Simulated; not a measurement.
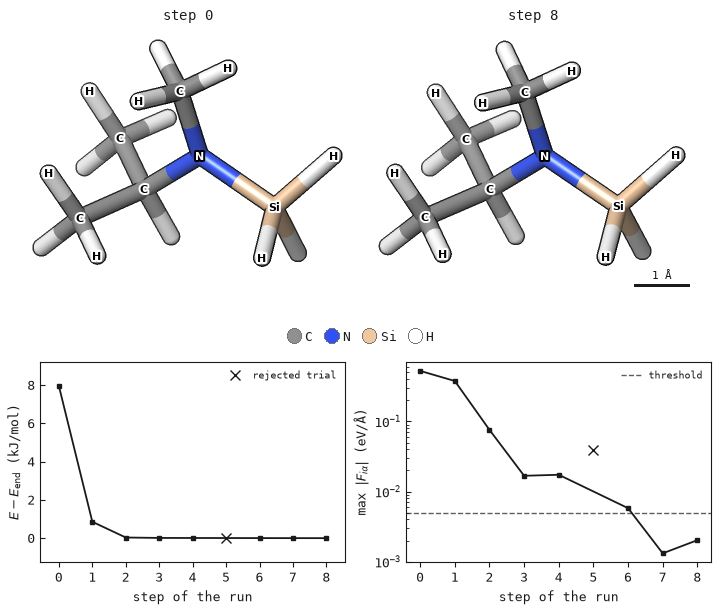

First and last geometry of a relaxation of C₄H₁₃NSi, with the history of the run. Style: stick. Shown at a tilt.

The start comes from PBE-D4/def2-SVP.

These are results of RKS PBE0-D4/def2-TZVP, not measurements.

Input
```yaml
crystal:
  periodic: [false, false, false]
  atoms:
    - {symbol: C, position_ang: [-0.974304, -1.641401, -0.585348]}
    - {symbol: C, position_ang: [-0.157000, -0.348727, -0.725618]}
    - {symbol: C, position_ang: [1.299805, -0.640233, -1.124499]}
    - {symbol: N, position_ang: [-0.270453, 0.505153, 0.469714]}
    - {symbol: C, position_ang: [0.248103, -0.022712, 1.721250]}
    - {symbol: Si, position_ang: [-0.483466, 2.230880, 0.276421]}
    - {symbol: H, position_ang: [-0.992117, -2.195885, -1.545047]}
    - {symbol: H, position_ang: [-0.542894, -2.322735, 0.176724]}
    - {symbol: H, position_ang: [-2.018279, -1.412923, -0.292515]}
    - {symbol: H, position_ang: [-0.616681, 0.235416, -1.554450]}
    - {symbol: H, position_ang: [1.814994, -1.256403, -0.358382]}
    - {symbol: H, position_ang: [1.874095, 0.300281, -1.248266]}
    - {symbol: H, position_ang: [1.345354, -1.198918, -2.081392]}
    - {symbol: H, position_ang: [-0.007455, 0.665073, 2.551952]}
    - {symbol: H, position_ang: [1.356390, -0.156357, 1.736305]}
    - {symbol: H, position_ang: [-0.205138, -1.006504, 1.969358]}
    - {symbol: H, position_ang: [-1.434978, 2.454391, -0.868688]}
    - {symbol: H, position_ang: [0.769966, 3.032828, -0.023354]}
    - {symbol: H, position_ang: [-1.047741, 2.774377, 1.562536]}
basis:
  gaussian: {orbitals: def2-TZVP}
hamiltonian: {xc: pbe0, dispersion: d4}
relax: {f_tol: 0.005, max_steps: 150}
```

Command:
```bash
dft run in.yaml --threads 4 --pin off --events-out ev --progress --plain --max-ram 11315MiB
```

Q: Did the run converge, and what did it change?

A: It converged. After 7 accepted moves (8 points after the start) the energy has fallen by 7.95 kJ/mol. The largest force component goes from 0.53 to 0.002 eV/Å. The line search rejected the trial step at point 5 of the run, counted from 0. H18 moves most after the best rigid fit: 0.055 Å. Largest moves by element: H 0.055 Å, Si 0.030 Å, C 0.023 Å, N 0.009 Å. Near-neighbour distances that change, for instance: N4–Si6 1.750 → 1.716 Å, Si6–H18 1.518 → 1.498 Å, Si6–H17 1.506 → 1.487 Å, C5–H15 1.116 → 1.099 Å. Cost: 66 s on 4 threads of Arm Neoverse V2, on a shared host.
